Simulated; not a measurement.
**C2H6AlClS: vertical energies of changing the electron count**

What does it cost to change the electron count of C2H6AlClS? A script is to give vertical energies of changing the electron count; the system is C2H6AlClS. SMILES: C[S][Al]([CH3])[Cl].

Computed with an electronic-structure code through its Python package. Level of theory: r2SCAN0/def2-SVPD.

## (1) The system

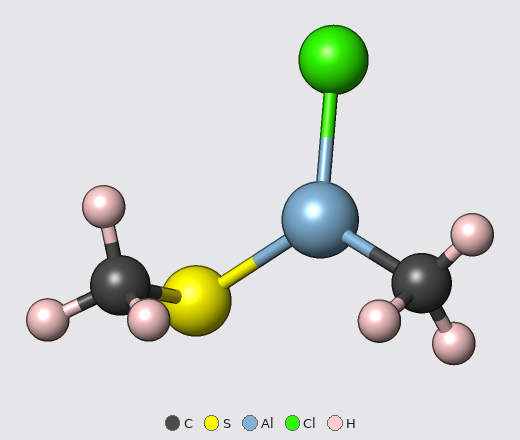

The structure that the script starts from, seen from a chosen angle (carbon dark grey, sulfur yellow, aluminium light blue, chlorine green, hydrogen pink).

No structure file is read: the coordinates are typed or built in the script.

## (2) The script

c2h6alcls.py

```python
import logging
import sys

import dft as az

logging.basicConfig(stream=sys.stdout, format='[%(levelname)s] %(message)s')
logger = logging.getLogger('run')
logger.setLevel(logging.INFO)


def energy(molecule, charge=0, unpaired=0):
    calc = (
        molecule.calculation()
        .basis(gaussian='def2-SVPD')
        .functional('r2scan0')
    )
    if charge:
        calc = calc.charge(charge)
    if unpaired:
        calc = calc.spin('collinear', total=unpaired)
    report = calc.run(threads=1, pin='off').report
    if report['published_state_doubts']:
        print('  doubts:', report['published_state_doubts'])
    return report['free_energy_ev']


def main() -> None:
    geometry = (
        az.Crystal.molecule()
        .atom('C', (-1.5963, 1.1071, 0.8459))
        .atom('S', (-1.2308, 1.169, -0.9367))
        .atom('Al', (0.8209, 0.302, -0.6602))
        .atom('C', (1.1837, -1.6623, -0.6496))
        .atom('Cl', (2.5782, 1.6334, -0.3175))
        .atom('H', (-1.6135, 0.1288, 1.2225))
        .atom('H', (-0.91, 1.7933, 1.4063))
        .atom('H', (-2.6324, 1.5687, 0.9601))
        .atom('H', (0.5006, -2.1057, 0.204))
        .atom('H', (2.1824, -1.9055, -0.4499))
        .atom('H', (0.7825, -2.0859, -1.6043))
    )

    parent = energy(geometry, 0, 0)
    cation = energy(geometry, 1, 1)
    logger.info(f'E(N)   = {parent:.5f} eV')
    logger.info(f'E(N-1) = {cation:.5f} eV  (1 unpaired)')
    logger.info(f'vertical ionisation energy {cation - parent:.3f} eV')
    anion = energy(geometry, -1, 1)
    logger.info(f'E(N+1) = {anion:.5f} eV  (1 unpaired)')
    logger.info(f'vertical electron affinity {parent - anion:.3f} eV' + ('' if anion < parent else ' (unbound in this basis)'))
    logger.info(f'fundamental gap IP - EA = {cation + anion - 2 * parent:.3f} eV')


if __name__ == '__main__':
    main()
```

## (3) The calls as engine input

The package turns the script's settings into the engine's input (first run):

```yaml
crystal:
  periodic: [false, false, false]
  atoms:
    - { symbol: C, position_ang: [-1.5963, 1.1071, 0.8459] }
    - { symbol: S, position_ang: [-1.2308, 1.169, -0.9367] }
    - { symbol: Al, position_ang: [0.8209, 0.302, -0.6602] }
    - { symbol: C, position_ang: [1.1837, -1.6623, -0.6496] }
    - { symbol: Cl, position_ang: [2.5782, 1.6334, -0.3175] }
    - { symbol: H, position_ang: [-1.6135, 0.1288, 1.2225] }
    - { symbol: H, position_ang: [-0.91, 1.7933, 1.4063] }
    - { symbol: H, position_ang: [-2.6324, 1.5687, 0.9601] }
    - { symbol: H, position_ang: [0.5006, -2.1057, 0.204] }
    - { symbol: H, position_ang: [2.1824, -1.9055, -0.4499] }
    - { symbol: H, position_ang: [0.7825, -2.0859, -1.6043] }
basis:
  gaussian:
    orbitals: def2-SVPD
hamiltonian:
  xc: r2scan0
```

## (4) The run

Run with:

```bash
$ python c2h6alcls.py
```

Log:

```text
[INFO] E(N)   = -32115.12814 eV
[INFO] E(N-1) = -32105.97378 eV  (1 unpaired)
[INFO] vertical ionisation energy 9.154 eV
[INFO] E(N+1) = -32115.18441 eV  (1 unpaired)
[INFO] vertical electron affinity 0.056 eV
[INFO] fundamental gap IP - EA = 9.098 eV
```

Run time: 2.1 min. Hardware: 1 thread of Arm Neoverse V1, shared host; peak memory 0.76 GiB.

## (5) Inputs of later runs

The engine's inputs for the other runs:

Run 2, against run 1:

```diff
@@ -19,0 +20,4 @@
+magnetization:
+  spin_polarized: true
+  initial_magnetization: 1.0
+total_charge: 1.0
```

Run 3, against run 1:

```diff
@@ -19,0 +20,4 @@
+magnetization:
+  spin_polarized: true
+  initial_magnetization: 1.0
+total_charge: -1.0
```

## (6) The engine's runs

The 3 runs, in the order started:

```tsv
run	system	unpaired or total moment	energy (eV)	<S²>	SCF cycles	CPU time (s)
1	C2H6AlClS	not set	-32115.1281	0.00	15	13
2	C2H6AlClS, charge +1	1	-32105.9738	0.76	30	45
3	C2H6AlClS, charge -1	1	-32115.1844	0.76	31	67
```

Totals carry meaning only in balanced differences at one level of theory.

## (7) Outcome

| quantity | value |
| --- | --- |
| vertical ionisation energy | 9.154 eV |
| vertical electron affinity | 0.056 eV |
| runs compared | 3 |

What this shows: The ionisation energy is a difference of two total energies at the neutral geometry. The anion lies below the neutral molecule at this geometry. At this unrelaxed geometry removing an electron costs 9.15 eV and adding one releases 0.06 eV. The geometry is a force-field or estimated start, not a minimum of this method, and the basis set is short of its limit. All parts are taken at fixed geometry, without zero-point energy. At an unrelaxed start these energies can be a whole eV from those at the minimum, and a small affinity can change sign.
